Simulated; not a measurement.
# NaC2N2 (element-swapped structure): how the settings move a single-point run

How sensitive is a single-point run of NaC2N2 (element-swapped structure) to its settings? A reference run comes first, then four runs with altered input.

Method: reference: DFT r2SCAN, plane waves, PAW, scalar-relativistic, no spin polarisation.

## (1) The starting structure

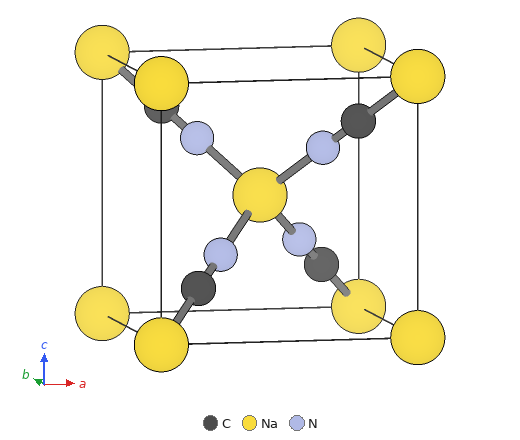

The starting structure, seen slightly off an axis (carbon dark grey, sodium yellow, nitrogen light blue). Atoms on the faces are drawn again on the opposite ones.

Coordinates:

```
CELL_PARAMETERS angstrom
6.21837 0.00000 0.00000
0.00000 6.21837 0.00000
0.00000 0.00000 6.21837
ATOMIC_POSITIONS crystal
C 0.18820 0.18820 0.18820
C 0.18820 0.81180 0.81180
C 0.81180 0.81180 0.18820
C 0.81180 0.18820 0.81180
Na 0.00000 0.00000 0.00000
Na 0.50000 0.50000 0.50000
N 0.30070 0.30070 0.30070
N 0.30070 0.69930 0.69930
N 0.69930 0.69930 0.30070
N 0.69930 0.30070 0.69930
```

## (2) The reference run

input.yaml reads:

```yaml
crystal:
  lattice:
    - [6.218367, 0.0, 0.0]
    - [0.0, 6.218367, 0.0]
    - [0.0, 0.0, 6.218367]
  atoms:
    - { symbol: C, position: [0.1882, 0.1882, 0.1882] }
    - { symbol: C, position: [0.1882, 0.8118, 0.8118] }
    - { symbol: C, position: [0.8118, 0.8118, 0.1882] }
    - { symbol: C, position: [0.8118, 0.1882, 0.8118] }
    - { symbol: Na, position: [0.0, 0.0, 0.0] }
    - { symbol: Na, position: [0.5, 0.5, 0.5] }
    - { symbol: "N", position: [0.3007, 0.3007, 0.3007] }
    - { symbol: "N", position: [0.3007, 0.6993, 0.6993] }
    - { symbol: "N", position: [0.6993, 0.6993, 0.3007] }
    - { symbol: "N", position: [0.6993, 0.3007, 0.6993] }
  symmetry: { tolerance: 0.0003 }
kpoints:
  mp_grid: { grid: [3, 3, 3], shift: [0, 0, 0] }
magnetization:
  spin_polarized: false
scf:
  occupations: { method: fermi_dirac }
hamiltonian:
  pseudopotentials: { kind: paw }
  xc: r2scan
basis:
  ecutwfc: 500
output:
  forces: true
  stress: true
  eigenvalues: true
```

The run is started by

```console
$ dft run input.yaml --threads 1 --pin off --max-ram 2560MiB --backend cpu --events-out ev --progress --plain --runs-dir out
```

The program printed (excerpt; [...] marks lines left out):

```text
Warning: RAYON_NUM_THREADS=1 ignored (pool sized by the plan → 1); use --threads N
[...]
Pseudopotentials: kind: paw
Pseudopotential: C, paw, valence charge 4, recommended cutoff 500 eV (meta_gga), C.paw
Pseudopotential: Na, paw, valence charge 9, recommended cutoff 500 eV (meta_gga), Na.paw
Pseudopotential: N, paw, valence charge 5, recommended cutoff 500 eV (meta_gga), N.paw
Functional definition: r2SCAN
[...]
Crystal: 10 atoms, lattice volume = 240.452 Å³
Basis set: ecut = 500 eV, 6043 PW (Γ), exchange–correlation on 192×192×192 points (64 copies of the dense FFT grid, shifted against one another)
Bands: 37, of which v1, the nominal top of the filled ones, is band 27 counted from 1 (26 counted from 0)
Symmetry: 24 space group operations
Space group: P-43m (ITA 215), of the structure as read, at distance tolerance 1.9e-3 Å
k-points: 4 of 27 (time reversal used)
[...]
SCF iter   1: F=—  HF=-5512.295778 eV  |F-HF|=—  |Δ(HF+E_count)|=         —  Δρ=2.89e-2  dr2=2.08e0  dr2_τ=7.70e-1  ethr=1.77e-3  ⟨swp⟩=5.0  Hψ=585  notcnv=0  defer=6
[...]
SCF iter  13: F=-5511.865521 eV  HF=-5511.865521 eV  |F-HF|=1.95e-8  |Δ(HF+E_count)|=   5.24e-8  Δρ=2.26e-6  dr2=4.79e-9  dr2_τ=9.78e-10  ethr=1.85e-10  ⟨swp⟩=11.0  Hψ=605  notcnv=0
[...]
SCF converged after 13 iterations
Free energy (F): -5511.865521 eV
[...]
E sigma→0 (E₀):  -5511.677470 eV
Entropy (-TS):   -0.376102 eV (-37.610 meV/atom)
Fermi energy:    -4.092888 eV
[...]
--- Forces (eV/Å), atoms counted from 1 ---
  atom   1  C      4.13758927     4.13758927     4.13758927
  atom   2  C      4.13758927    -4.13758927    -4.13758927
  atom   3  C     -4.13758927    -4.13758927     4.13758927
  atom   4  C     -4.13758927     4.13758927    -4.13758927
  atom   5  Na    -0.00000000     0.00000000    -0.00000000
  atom   6  Na     0.00000000    -0.00000000    -0.00000000
  atom   7  N     -3.08865894    -3.08865894    -3.08865894
  atom   8  N     -3.08865894     3.08865894     3.08865894
[...]
--- Stress (GPa, compression-positive) ---
        1.893090      -0.000000      -0.000000
       -0.000000       1.893090       0.000000
       -0.000000       0.000000       1.893090
  P = ⅓ Tr σ = 1.8931 GPa (18.931 kbar)
--- Band table (eV) ---
[...]
```

It took 21 s on 1 thread of Intel Xeon Platinum 8259CL at 2.50GHz (Skylake/Cascade Lake), shared host; peak memory 0.88 GiB.

## (3) Changed: starting moments, mp_grid.grid [2, 2, 2], spin_polarized true

input.yaml reads:

```yaml
crystal:
  lattice:
    - [6.218367, 0.0, 0.0]
    - [0.0, 6.218367, 0.0]
    - [0.0, 0.0, 6.218367]
  atoms:
    - { symbol: C, position: [0.1882, 0.1882, 0.1882], spin: 0.2 }
    - { symbol: C, position: [0.1882, 0.8118, 0.8118], spin: 0.2 }
    - { symbol: C, position: [0.8118, 0.8118, 0.1882], spin: 0.2 }
    - { symbol: C, position: [0.8118, 0.1882, 0.8118], spin: 0.2 }
    - { symbol: Na, position: [0.0, 0.0, 0.0], spin: 0.2 }
    - { symbol: Na, position: [0.5, 0.5, 0.5], spin: 0.2 }
    - { symbol: "N", position: [0.3007, 0.3007, 0.3007], spin: 0.2 }
    - { symbol: "N", position: [0.3007, 0.6993, 0.6993], spin: 0.2 }
    - { symbol: "N", position: [0.6993, 0.6993, 0.3007], spin: 0.2 }
    - { symbol: "N", position: [0.6993, 0.3007, 0.6993], spin: 0.2 }
  symmetry: { tolerance: 0.0003 }
kpoints:
  mp_grid: { grid: [2, 2, 2], shift: [0, 0, 0] }
magnetization:
  spin_polarized: true
scf:
  occupations: { method: fermi_dirac }
hamiltonian:
  pseudopotentials: { kind: paw }
  xc: r2scan
basis:
  ecutwfc: 500
output:
  forces: true
  stress: true
  eigenvalues: true
```

The run is started by

```console
$ dft run input.yaml --threads 1 --pin off --max-ram 2560MiB --backend cpu --events-out ev --progress --plain --runs-dir out
```

The program printed:

```text
Warning: RAYON_NUM_THREADS=1 ignored (pool sized by the plan → 1); use --threads N
Engine: dft, x86_64-unknown-linux-gnu
[... 5 set-up lines as earlier in the session ...]
  parameter k0 = 0.174
  parameter k1 = 0.065
  parameter a1 = 4.9479
  exchange = r2scan_x(k0 = k0, k1 = k1, a1 = a1)
  correlation = r2scan_c
Crystal: 10 atoms, lattice volume = 240.452 Å³
Basis set: ecut = 500 eV, 6043 PW (Γ), exchange–correlation on 192×192×192 points (64 copies of the dense FFT grid, shifted against one another)
Bands: 38, of which v1, the nominal top of the filled ones, is band 27 counted from 1 (26 counted from 0)
[... 2 set-up lines as earlier in the session ...]
Magnetic group: BNS 215.70 (UNI 1572), of the structure as read, at distance tolerance 1.9e-3 Å
k-points: 4 of 8
Non-local potential: C, projectors of the file, l = 0: 2, l = 1: 2, l = 2: 1
Non-local potential: Na, projectors of the file, l = 0: 3, l = 1: 2, l = 2: 1
Non-local potential: N, projectors of the file, l = 0: 2, l = 1: 2, l = 2: 1
PAW form: soft (Blöchl's): semilocal exchange-correlation on the pseudo side does not see the compensation charge
PAW frozen core: C, regenerated for the run's functional (the file was generated under x = pbe(κ = 0.804, μ = 0.2195149727645171), c = pbe(β = 0.06672455060314922))
PAW frozen core: Na, regenerated for the run's functional (the file was generated under x = pbe(κ = 0.804, μ = 0.2195149727645171), c = pbe(β = 0.06672455060314922))
PAW frozen core: N, regenerated for the run's functional (the file was generated under x = pbe(κ = 0.804, μ = 0.2195149727645171), c = pbe(β = 0.06672455060314922))
PAW one-centre angular grid: C, 302 points (default); XC on 239 of its mesh's 2573 points in the sphere
PAW one-centre angular grid: Na, 302 points (default); XC on 339 of its mesh's 2595 points in the sphere
PAW one-centre angular grid: N, 302 points (default); XC on 160 Gauss nodes
Initial density: superposition of atomic densities (chi_scale 0.1, normalization cell, long waves kept (reshape's long-wave potential 0.10 eV rms))
Starting moments: Σ|m| = 2 μB on 10 of 10 sites
Initial wavefunctions: pseudopotential atomic-orbital guess
Functional: x = r2scan, c = r2scan; τ floored in thin density (d = 2e-4 eV/Å³)
SCF iter   1: F=—  HF=-5516.288704 eV  |F-HF|=—  |Δ(HF+E_count)|=         —  Δρ=4.83e-2 (↑3.78e-2 ↓4.83e-2)  dr2=1.48e1  dr2_τ=3.73e-1  dr2_m=1.75e-1  M=1.864 μB ∫|m|=1.879 μB  β_m=0.30  ethr=3.10e-3  ⟨swp⟩=6.2  Hψ=1253  notcnv=0
preconditioner: auto → none  [metal: Δε(μ)=0.058 eV  Ē_g=12.357 eV  σ=0.100 eV  W_gap=0.14  n_scr=32 (ndim 8)  ℏωp=14.8 eV  f_vac=0.206  D(μ)=13.57/eV (n_scr^D=146)  sad-step TF]
SCF iter   2: F=—  HF=-5513.905480 eV  |F-HF|=—  |Δ(HF+E_count)|=    2.38e0  Δρ=3.00e-2 (↑2.61e-2 ↓3.00e-2)  dr2=6.88e0  dr2_τ=3.79e-2  dr2_m=8.17e-2  M=1.893 μB ∫|m|=1.905 μB  β_m=0.30  ethr=3.10e-3  ⟨swp⟩=2.0  Hψ=640  notcnv=0  defer=14  κ⁻¹=1.0e0(r=1)
SCF iter   3: F=—  HF=-5511.902995 eV  |F-HF|=—  |Δ(HF+E_count)|=    2.00e0  Δρ=1.12e-2 (↑8.72e-3 ↓1.12e-2)  dr2=6.21e-1  dr2_τ=8.23e-3  dr2_m=1.33e-1  M=1.746 μB ∫|m|=1.757 μB  β_m=0.30  ethr=3.10e-3  ⟨swp⟩=2.2  Hψ=582  notcnv=0  defer=14  κ⁻¹=9.3e-2(r=2)
SCF iter   4: F=—  HF=-5511.948349 eV  |F-HF|=—  |Δ(HF+E_count)|=   4.54e-2  Δρ=1.22e-2 (↑6.02e-3 ↓1.22e-2)  dr2=1.91e-1  dr2_τ=3.24e-3  dr2_m=1.41e-1  M=1.871 μB ∫|m|=1.881 μB  β_m=0.30  ethr=1.15e-3  ⟨swp⟩=3.0  Hψ=635  notcnv=0  defer=14  κ⁻¹=9.0e-3(r=3)
SCF iter   5: F=—  HF=-5512.063053 eV  |F-HF|=—  |Δ(HF+E_count)|=   1.15e-1  Δρ=7.12e-3 (↑7.04e-3 ↓7.12e-3)  dr2=1.26e-2  dr2_τ=1.95e-3  dr2_m=1.07e-1  M=1.958 μB ∫|m|=1.969 μB  β_m=0.30  ethr=3.54e-4  ⟨swp⟩=2.0  Hψ=580  notcnv=0  defer=14  κ⁻¹=5.5e-4(r=4)
SCF iter   6: F=—  HF=-5512.137015 eV  |F-HF|=—  |Δ(HF+E_count)|=   7.40e-2  Δρ=6.41e-3 (↑5.37e-3 ↓6.41e-3)  dr2=6.08e-3  dr2_τ=1.09e-3  dr2_m=7.60e-2  M=1.986 μB ∫|m|=2.003 μB  β_m=0.30  ethr=2.34e-5  ⟨swp⟩=2.2  Hψ=500  notcnv=0  defer=14  κ⁻¹=1.9e-4(r=5)
SCF iter   7: F=—  HF=-5512.187798 eV  |F-HF|=—  |Δ(HF+E_count)|=   5.08e-2  Δρ=4.96e-3 (↑4.43e-3 ↓4.96e-3)  dr2=2.20e-3  dr2_τ=6.41e-4  dr2_m=4.84e-2  M=1.994 μB ∫|m|=2.021 μB  β_m=1.20  ethr=1.13e-5  ⟨swp⟩=2.4  Hψ=524  notcnv=0  defer=14
Mixer restart at iter 7: flushing history
spin-set hold released at iteration 7 (site moments contracting): the magnetisation degrees of freedom join the quasi-Newton model from the next iteration; the mixer history was flushed
SCF iter   8: F=—  HF=-5512.263467 eV  |F-HF|=—  |Δ(HF+E_count)|=   7.57e-2  Δρ=1.41e-3 (↑7.01e-4 ↓1.41e-3)  dr2=5.55e-3  dr2_τ=2.39e-4  dr2_m=1.91e-3  M=1.999 μB ∫|m|=2.091 μB  β_m=1.20  ethr=4.07e-6  ⟨swp⟩=3.1  Hψ=772  notcnv=0  defer=14  κ⁻¹=1.0e0(r=1)
SCF iter   9: F=—  HF=-5512.268732 eV  |F-HF|=—  |Δ(HF+E_count)|=   5.26e-3  Δρ=8.05e-4 (↑8.05e-4 ↓3.84e-4)  dr2=2.23e-3  dr2_τ=8.54e-5  dr2_m=1.94e-4  M=1.999 μB ∫|m|=2.107 μB  β_m=1.20  ethr=4.07e-6  ⟨swp⟩=2.5  Hψ=479  notcnv=0  defer=14  κ⁻¹=2.1e-1(r=2)
SCF iter  10: F=—  HF=-5512.270176 eV  |F-HF|=—  |Δ(HF+E_count)|=   1.44e-3  Δρ=3.88e-4 (↑3.88e-4 ↓3.16e-4)  dr2=6.37e-4  dr2_τ=2.32e-5  dr2_m=8.93e-5  M=2.000 μB ∫|m|=2.113 μB  β_m=1.20  ethr=4.07e-6  ⟨swp⟩=1.5  Hψ=357  notcnv=0  defer=14  κ⁻¹=1.6e-2(r=3)
SCF iter  11: F=—  HF=-5512.272595 eV  |F-HF|=—  |Δ(HF+E_count)|=   2.42e-3  Δρ=1.42e-4 (↑1.42e-4 ↓8.08e-5)  dr2=5.10e-5  dr2_τ=1.11e-6  dr2_m=1.00e-5  M=1.999 μB ∫|m|=2.126 μB  β_m=1.20  ethr=1.18e-6  ⟨swp⟩=2.0  Hψ=450  notcnv=0  defer=14  κ⁻¹=2.4e-3(r=4)
SCF iter  12: F=—  HF=-5512.273192 eV  |F-HF|=—  |Δ(HF+E_count)|=   5.97e-4  Δρ=5.57e-5 (↑5.28e-5 ↓5.57e-5)  dr2=8.57e-6  dr2_τ=3.92e-7  dr2_m=2.38e-6  M=1.999 μB ∫|m|=2.131 μB  β_m=1.20  ethr=9.45e-8  ⟨swp⟩=2.0  Hψ=450  notcnv=0  defer=14  κ⁻¹=1.7e-4(r=5)
SCF iter  13: F=—  HF=-5512.273493 eV  |F-HF|=—  |Δ(HF+E_count)|=   3.01e-4  Δρ=3.62e-5 (↑3.05e-5 ↓3.62e-5)  dr2=1.99e-6  dr2_τ=2.38e-7  dr2_m=1.40e-6  M=1.999 μB ∫|m|=2.134 μB  β_m=1.20  ethr=1.59e-8  ⟨swp⟩=3.0  Hψ=639  notcnv=0  defer=14  κ⁻¹=3.9e-5(r=6)
SCF iter  14: F=—  HF=-5512.273655 eV  |F-HF|=—  |Δ(HF+E_count)|=   1.62e-4  Δρ=1.28e-5 (↑1.07e-5 ↓1.28e-5)  dr2=1.13e-7  dr2_τ=4.10e-8  dr2_m=2.51e-7  M=1.999 μB ∫|m|=2.138 μB  β_m=1.20  ethr=3.68e-9  ⟨swp⟩=3.1  Hψ=614  notcnv=0  defer=14  κ⁻¹=4.5e-6(r=7)
SCF iter  15: F=—  HF=-5512.273668 eV  |F-HF|=—  |Δ(HF+E_count)|=   1.26e-5  Δρ=4.53e-6 (↑4.39e-6 ↓4.53e-6)  dr2=2.50e-8  dr2_τ=5.37e-9  dr2_m=3.28e-8  M=1.999 μB ∫|m|=2.139 μB  β_m=1.20  ethr=1.85e-10  ⟨swp⟩=11.8  Hψ=1545  notcnv=0  κ⁻¹=1.2e-6(r=8)
SCF iter  16: F=—  HF=-5512.273671 eV  |F-HF|=—  |Δ(HF+E_count)|=   3.45e-6  Δρ=1.58e-6 (↑1.58e-6 ↓1.24e-6)  dr2=3.45e-9  dr2_τ=5.84e-10  dr2_m=3.05e-9  M=1.999 μB ∫|m|=2.140 μB  β_m=1.20  ethr=4.63e-11  ⟨swp⟩=6.0  Hψ=1227  notcnv=0  κ⁻¹=5.1e-7(r=8)
SCF iter  17: F=-5512.273672 eV  HF=-5512.273672 eV  |F-HF|=2.22e-7  |Δ(HF+E_count)|=   8.41e-7  Δρ=7.19e-7 (↑6.82e-7 ↓7.19e-7)  dr2=1.08e-9  dr2_τ=1.27e-10  dr2_m=6.67e-10  M=1.999 μB ∫|m|=2.140 μB  ethr=6.39e-12  ⟨swp⟩=4.2  Hψ=927  notcnv=0
SCF 1 converged in 17 iterations: F = -5512.273672 eV  dr2 = 1.08e-9
this state was not tested for a lower state beside it, because the mixer in use, unlike msr1, does not test its closes by its own steps (another_mixer; see scf.mixing.algorithm and scf.lower_state_search)
SCF converged after 17 iterations
Magnetization: 1.9995 μB (27.9997 up, 26.0003 down)
Absolute magnetization: 2.1457 μB (∫|ρ↑−ρ↓|, with the PAW one-centre terms)
Spin contamination: 0.0120 ħ² per cell (⟨S²⟩ above its minimum at these occupations)
Per-site moments (μB) at R_I (Å): [(0.11601926258245267, 0.4998197957000888), (0.1160192625824525, 0.49981979570008866), (0.1160192625824525, 0.49981979570008866), (0.1160192625824524, 0.49981979570008866), (0.039508737292177916, 0.8361429826733928), (0.00920200862985894, 0.8854585358491348), (0.06222773095270458, 0.4998197957000888), (0.06222773095270465, 0.49981979570008866), (0.062227730952704625, 0.49981979570008866), (0.062227730952704646, 0.49981979570008866)]
Free energy (F): -5512.273672 eV
Harris-Foulkes:  -5512.273672 eV  (|F-HF|=2.22e-7)
Internal energy: -5512.118237 eV  (E = F + TS)
E sigma→0 (E₀):  -5512.195955 eV
Entropy (-TS):   -0.155435 eV (-15.544 meV/atom)
Fermi energy:    -3.626759 eV
--- Per-component energies (eV) ---
  E_band       = -825.534056
  E_kinetic    = 1081.509227
  E_local      = -5795.145190  (includes V_loc(G=0)·N_el)
  E_nonlocal   = 533.946878
  E_hartree    = 2099.741937
  E_xc         = -482.781073
  E_vxc        = -689.196197  (∫ρ·V_xc dr)
  E_paw        = -1449.755469  (= ΣΔE_a)
  E_vpaw       = -203.822451  (= ΣTr[D̂ρ^β])
  E_aug_tail   = 0.000076  (compensation charges beyond the density's cutoff)
  E_vtau       = 47.690618  (kinetic-family band-sum trace: ∫τ·v_τ [+ j·A + Jᵃ·Aᵃ] dr)
  E_ewald      = -1499.364735
  E_core_change = -0.269888  (= ΣΔE_core)
  E_smearing   = -0.155435  (= −TS)
  E_closure    = 0.000000  (closes the sum)
  Σ components = -5512.273672   (vs F -5512.273672, Δ=0.00e0)
--- Forces (eV/Å), atoms counted from 1 ---
  atom   1  C      4.27957183     4.27957183     4.27957183
  atom   2  C      4.27957183    -4.27957183    -4.27957183
  atom   3  C     -4.27957183    -4.27957183     4.27957183
  atom   4  C     -4.27957183     4.27957183    -4.27957183
  atom   5  Na     0.00000000     0.00000000     0.00000000
  atom   6  Na     0.00000000     0.00000000     0.00000000
  atom   7  N     -3.25293846    -3.25293846    -3.25293846
  atom   8  N     -3.25293846     3.25293846     3.25293846
  atom   9  N      3.25293846     3.25293846    -3.25293846
  atom  10  N      3.25293846    -3.25293846     3.25293846
  max |Σ_I F_I| component: 1.78e-15 eV/Å
--- Stress (GPa, compression-positive) ---
        1.546116      -0.000000      -0.000000
       -0.000000       1.546116      -0.000000
       -0.000000       0.000000       1.546116
  P = ⅓ Tr σ = 1.5461 GPa (15.461 kbar)
--- Band table (eV; the first three rows and the last of 8) ---
  k-point 0 ↑: bands = ["-54.0415", "-53.1456", "-24.5830", "-24.5830", "-24.5830", "-23.6258", "-23.6258", "-23.6258", "-19.6106", "-19.5273", "-19.5273", "-19.5273", "-8.8492", "-7.9980", "-7.9980", "-7.9980", "-6.0916", "-5.0787", "-5.0787", "-4.8556", "-4.8556", "-4.8556", "-4.6603", "-4.6603", "-4.6603", "-4.6289", "-4.6289", "-4.6289", "2.2027", "2.2027", "2.2027", "2.5716", "2.5716", "4.0031", "4.0031", "4.0031", "4.4615", "7.9337"]
  k-point 1 ↑: bands = ["-54.0415", "-53.1456", "-24.5830", "-24.5830", "-24.5830", "-23.6260", "-23.6258", "-23.6258", "-19.5801", "-19.5578", "-19.5273", "-19.5273", "-8.6211", "-8.3634", "-7.9991", "-7.9991", "-5.6724", "-5.3029", "-4.9216", "-4.9216", "-4.8879", "-4.8658", "-4.8398", "-4.7369", "-4.6560", "-4.6560", "-4.5749", "-4.5749", "2.3900", "2.4846", "2.4846", "2.5672", "2.8612", "3.6510", "3.6797", "3.6797", "5.4787", "5.5642"]
  k-point 2 ↑: bands = ["-54.0415", "-53.1456", "-24.5830", "-24.5830", "-24.5829", "-23.6259", "-23.6259", "-23.6258", "-19.5704", "-19.5481", "-19.5367", "-19.5367", "-8.6323", "-8.3778", "-7.9926", "-7.9926", "-5.5948", "-5.1689", "-5.1689", "-5.1161", "-4.8920", "-4.8550", "-4.6717", "-4.6717", "-4.6479", "-4.6149", "-4.6149", "-4.6117", "2.4838", "2.5110", "2.6983", "2.6983", "2.9382", "3.5446", "3.5914", "3.5914", "6.3284", "6.3284"]
  k-point 3 ↓: bands = ["-53.9677", "-53.1309", "-24.4800", "-24.4800", "-24.4800", "-23.6047", "-23.6047", "-23.6047", "-19.2755", "-19.2330", "-19.2330", "-19.2330", "-8.1267", "-7.2841", "-7.2841", "-7.2841", "-4.9341", "-4.9341", "-4.9341", "-4.8488", "-4.5810", "-4.5810", "-4.4052", "-4.4052", "-4.4052", "-3.5469", "-3.5469", "-3.5469", "2.9330", "2.9330", "2.9330", "2.9767", "2.9767", "4.3244", "4.3244", "4.3244", "6.5589", "6.5589"]
```

Run time: 24 s. Hardware: 1 thread of Intel Xeon Platinum 8259CL at 2.50GHz (Skylake/Cascade Lake), shared host; peak memory 1 GiB.

Changing the spin polarisation and k-point mesh moves the energy by -40.8 meV/atom, and the pressure goes from 1.9 to 1.5 GPa, the absolute moment goes from 0.00 to 2.15 μB and the largest force goes from 7.17 to 7.41 eV/Å.

## (4) Variant: pseudopotentials.kind nc, pseudopotentials.accuracy standard

Edit input.yaml of step 2 so:

```diff
@@ -24,3 +24,3 @@
 hamiltonian:
-  pseudopotentials: { kind: paw }
+  pseudopotentials: { kind: nc, accuracy: standard }
   xc: r2scan
```

The run is started by

```console
$ dft run input.yaml --threads 1 --pin off --max-ram 2560MiB --backend cpu --events-out ev --progress --plain --runs-dir out
```

The program printed (excerpt; [...] marks lines left out):

```text
Warning: basis.ecutwfc = 500 eV is below the records' recommended 1197.300995 eV, and the density's cutoff is lower with it unless basis.ecutrho_ratio is high enough to keep the records' density cutoff: compare with a run at a higher cutoff
Warning: hamiltonian.xc reads the kinetic-energy density τ on the library's norm-conserving files, and those of C, Na, N were made for PBE. This build holds files of C, Na, N that were made for r²SCAN, which a deck under this functional can read where it names no table [...]
Warning: RAYON_NUM_THREADS=1 ignored (pool sized by the plan → 1); use --threads N
[...]
Pseudopotentials: kind: nc
Pseudopotential: C, nc, valence charge 4, recommended cutoff 1115.666836 eV (normal), C.nc.paw (PseudoDojo's, or run here from an input of PseudoDojo's; its table is named by hamiltonian.pseudopotentials.accuracy)
Pseudopotential: Na, nc, valence charge 9, recommended cutoff 1197.300995 eV (normal), Na.nc.paw (PseudoDojo's, or run here from an input of PseudoDojo's; its table is named by hamiltonian.pseudopotentials.accuracy)
[...]
k-points: 4 of 27 (time reversal used)
[...]
SCF iter   1: F=—  HF=-4234.002244 eV  |F-HF|=—  |Δ(HF+E_count)|=         —  Δρ=1.14e-1  dr2=1.33e1  dr2_τ=9.27e1  ethr=3.10e-3  ⟨swp⟩=5.0  Hψ=741  notcnv=0  defer=4
[...]
SCF iter  11: F=-4230.921607 eV  HF=-4230.921607 eV  |F-HF|=2.68e-10  |Δ(HF+E_count)|=   3.52e-8  Δρ=3.73e-6  dr2=1.97e-8  dr2_τ=1.27e-8  ethr=1.85e-10  ⟨swp⟩=12.8  Hψ=822  notcnv=0
[...]
SCF converged after 11 iterations
Free energy (F): -4230.921607 eV
[...]
E sigma→0 (E₀):  -4230.744752 eV
Entropy (-TS):   -0.353711 eV (-35.371 meV/atom)
Fermi energy:    -3.891690 eV
[...]
--- Forces (eV/Å), atoms counted from 1 ---
  atom   1  C      3.61760545     3.61760545     3.61760545
  atom   2  C      3.61760545    -3.61760545    -3.61760545
  atom   3  C     -3.61760545    -3.61760545     3.61760545
  atom   4  C     -3.61760545     3.61760545    -3.61760545
  atom   5  Na    -0.00000000     0.00000000     0.00000000
  atom   6  Na     0.00000000     0.00000000    -0.00000000
  atom   7  N     -2.50256385    -2.50256385    -2.50256385
  atom   8  N     -2.50256385     2.50256385     2.50256385
[...]
--- Stress (GPa, compression-positive) ---
        3.133005       0.000000      -0.000000
       -0.000000       3.133005       0.000000
        0.000000       0.000000       3.133005
  P = ⅓ Tr σ = 3.1330 GPa (31.330 kbar)
--- Band table (eV) ---
[...]
```

Wall time 17 s (1 thread of Intel Xeon Platinum 8259CL at 2.50GHz (Skylake/Cascade Lake), shared host); peak memory 0.71 GiB.

After a change of potentials the difference of the totals has no physical meaning; the pressure goes from 1.9 to 3.1 GPa and the largest force goes from 7.17 to 6.27 eV/Å. The cutoff is far under what these potentials recommend, so these values carry a basis error that can be large.

(Continued in part 2 of 2.)
